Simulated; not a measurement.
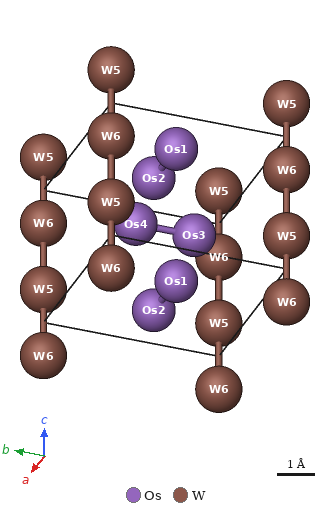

A crystal of Os2W (built on the random type) (coarse preliminary run), before the relaxation. The picture is a ball-and-stick view of the cell of the calculation, seen from a free direction.

Case: random cell with space group P4_2/mmc (No. 131).

These are results of DFT PBE, scalar-relativistic, plane waves, PAW, not measurements.

Input
```yaml
crystal:
  lattice:
    - [5.099955242, 0.0, 0.0]
    - [0.0, 5.099955242, 0.0]
    - [0.0, 0.0, 4.1359940286]
  atoms:
    - { symbol: Os, position: [0.3333333333, 0.5, 0.0] }
    - { symbol: Os, position: [0.6666666667, 0.5, 0.0] }
    - { symbol: Os, position: [0.5, 0.3333333333, 0.5] }
    - { symbol: Os, position: [0.5, 0.6666666667, 0.5] }
    - { symbol: W, position: [0.0, 0.0, 0.25] }
    - { symbol: W, position: [0.0, 0.0, 0.75] }
basis:
  ecutwfc: 420
kpoints:
  mp_grid: { grid: [4, 4, 4] }
hamiltonian:
  xc: pbe
scf:
  occupations: { method: gaussian, width: 0.1 }
  lower_state_search: "off"
output:
  forces: true
  stress: true
  eigenvalues: true
relax:
  adjacent_minimum: "off"
  f_tol: 0.04
  max_steps: 70
  cell: { stress_tol: 0.4 }
```

Run as
```bash
dft run input.yaml --threads 1 --pin off --max-ram 2560MiB --backend cpu --events-out ev --progress --plain --runs-dir out
```

**What does the optimiser find from here?**

The energy falls by 33.975 eV per cell of the calculation in 8 accepted moves (10 points after the start). Largest force component: 61 eV/Å at the start, under 0.0001 eV/Å at the end. Pressure: 144.69 GPa at the start and 0.04 GPa at the end. At 2 points the geometry stayed and the basis and grid were re-selected for the new cell (energy shift of 13.6 meV per cell of the calculation at most each time). The largest moves relative to the cell, 0.39 Å, are those of Os1, Os2, Os3 and Os4. Os2 goes along +a. W stays in place. The drawn cell changes as follows: a = b 5.100 → 4.698 Å (−7.9 %), c 4.136 → 4.755 Å (+15.0 %); the volume changes by −2.4 %. Some distances before and after: Os1–Os2 3.400 → 2.353 Å, Os1–Os2 (another image) 1.700 → 2.345 Å, Os1–Os3 2.392 → 2.899 Å, Os1–W5 3.234 → 2.884 Å. New near contacts form: Os1–Os2 (3.40 → 2.35 Å), Os3–Os4 (3.40 → 2.35 Å). The space group stays P4_2/mmc (No. 131).

History of the run:

```tsv
step	E − E(0), meV/atom	largest force component, eV/Å	pressure, GPa	volume, Å³/atom	note
0	0.00	60.5555	144.69	17.929	
1	-4271.93	11.9279	21.73	18.743	
2	-5033.75	8.9281	15.79	17.476	
3	-5540.08	3.0150	21.20	16.323	
4	-5651.89	1.2630	2.17	17.342	
5	-5658.16	0.2467	2.13	17.351	
6	-5660.10	0.0405	0.23	17.459	
7	-5660.13	0.0010	-0.02	17.473	
8	-5662.40	0.0034	0.26	17.473	same geometry, new basis
9	-5662.49	0.0001	0.04	17.492	
10	-5662.50	0.0000	0.04	17.492	same geometry, new basis
```

Final geometry:

```
Os W
1.0
     4.69815    0.00000    0.00000
     0.00000    4.69815    0.00000
     0.00000    0.00000    4.75492
Os W
4 2
Direct
  0.25041 0.50000 0.00000
  0.74959 0.50000 0.00000
  0.50000 0.25041 0.50000
  0.50000 0.74959 0.50000
  0.00000 0.00000 0.25000
  0.00000 0.00000 0.75000
```

After the run, drawn alike:

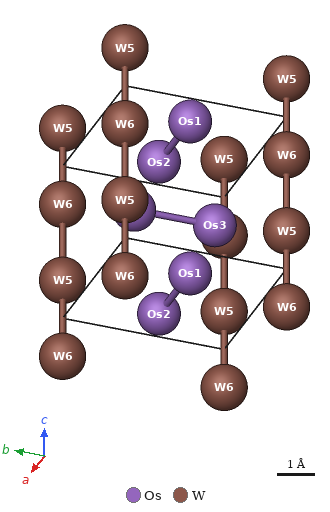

Limits of the set-up: the k-point mesh may be coarse for a cell with partly filled bands.

Run time: the PBE cell relaxation behind this (6 atoms in its input) took 73 s of wall time on one thread of Arm Neoverse V1, with a peak memory of 0.41 GiB. The host was shared with other jobs. The program was a development build.
